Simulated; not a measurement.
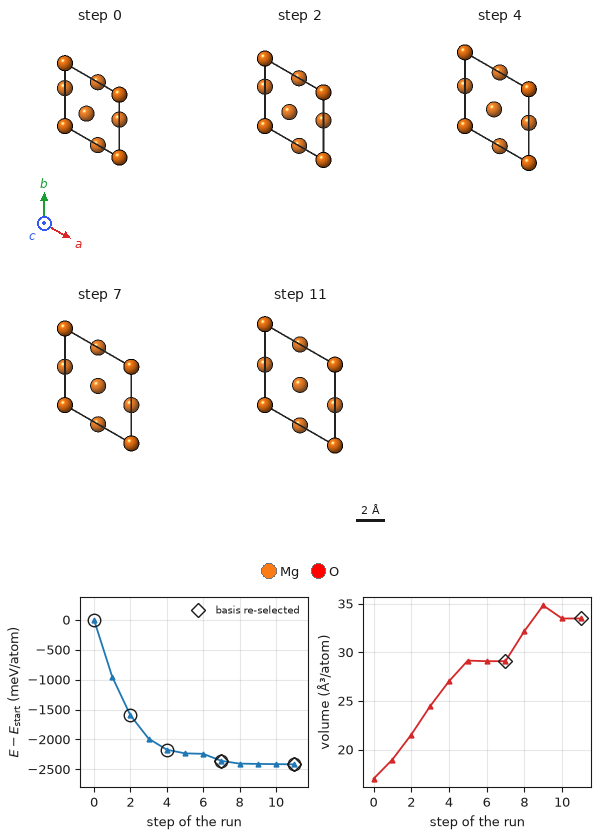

Frames of a relaxation of a crystal of Mg₅O (a generated structure, set up in P-62m) (coarse preliminary run), marked on the history of the run. Style: ball-and-stick. Shown: the cell of the calculation, along the c axis.

Level of theory: DFT PBE, scalar-relativistic, plane waves, PAW.

Input
```yaml
crystal:
  lattice:
    - [4.58529912, 0.0, 0.0]
    - [-2.29264956, 3.97098552, 0.0]
    - [0.0, 0.0, 5.60163246]
  atoms:
    - { symbol: Mg, position: [0.60440322, 0.0, 0.5] }
    - { symbol: Mg, position: [0.0, 0.60440322, 0.5] }
    - { symbol: Mg, position: [0.39559678, 0.39559678, 0.5] }
    - { symbol: Mg, position: [0.0, 0.0, 0.74722949] }
    - { symbol: Mg, position: [0.0, 0.0, 0.25277051] }
    - { symbol: O, position: [0.0, 0.0, 0.0] }
basis:
  ecutwfc: 420
kpoints:
  mp_grid: { grid: [6, 6, 4] }
hamiltonian:
  xc: pbe
scf:
  occupations: { method: gaussian, width: 0.1 }
  lower_state_search: "off"
output:
  forces: true
  stress: true
  eigenvalues: true
relax:
  adjacent_minimum: "off"
  f_tol: 0.04
  max_steps: 70
  cell: { stress_tol: 0.4 }
```

Command:
```bash
dft run input.yaml --threads 1 --pin off --max-ram 2560MiB --backend cpu --events-out ev --progress --plain --runs-dir out
```

### Describe the path.

The largest moves relative to the cell, 0.62 Å, are those of Mg1, Mg2 and Mg3. Mg1 goes along −a. O stays in place. Cell: a = b 4.585 → 5.900 Å (+28.7 %), c 5.602 → 6.662 Å (+18.9 %). Volume +96.9 %. Near-neighbour distances that change, for instance: Mg1–Mg4 2.282 → 3.319 Å, Mg1–Mg2 2.438 → 2.950 Å, Mg4–O6 1.416 → 1.812 Å, Mg4–Mg5 2.770 → 3.038 Å. The space group (tolerance 0.01 Å) goes from P-62m (No. 189) to P6/mmm (No. 191). Over 9 accepted moves (11 points after the start) the energy falls by 2417 meV per atom. Largest force component: 16 eV/Å at the start, 0.036 eV/Å at the end. The pressure goes from 70.55 to 0.30 GPa. The SCF was repeated twice at an unchanged geometry on a basis and grid sized afresh for the cell, which shifted the energy by 118 meV per atom at most. Cost: 93 s on 1 thread of Intel(R) Xeon(R) Platinum 8259CL CPU @ 2.50GHz (Skylake/Cascade Lake), on a shared host, peak memory 0.49 GiB. Energy changes below include the shifts from bases selected anew. From step 0 to 2: Mg atoms move most (0.10 Å), volume +26.7 %, energy −1597 meV per atom. From step 2 to 4: Mg atoms move most (0.21 Å), volume +25.5 %, energy −575 meV per atom. From step 4 to 7: Mg atoms move most (0.25 Å), volume +7.7 %, energy −187 meV per atom. From step 7 to 11: Mg atoms move most (0.03 Å), volume +15.1 %, energy −58.2 meV per atom.

```
step  E − E(0), meV/atom  largest force component, eV/Å  pressure, GPa  volume, Å³/atom                      note
   0                0.00                        15.5847          70.55           16.999                          
   1             -952.40                         6.5001          44.21           18.974                          
   2            -1596.91                         2.3842          25.25           21.534                          
   3            -1986.90                         0.9117          12.67           24.453                          
   4            -2171.77                         0.5777           4.80           27.020                          
   5            -2233.14                         0.8567          -0.53           29.150                          
   6            -2240.83                         0.0045           0.11           29.088                          
   7            -2358.84                         0.0232           4.27           29.088  same geometry, new basis
   8            -2404.59                         0.1456           1.34           32.173                          
   9            -2410.05                         0.0831          -0.55           34.821                          
  10            -2413.00                         0.0369           0.21           33.479                          
  11            -2417.03                         0.0360           0.30           33.479  same geometry, new basis
```
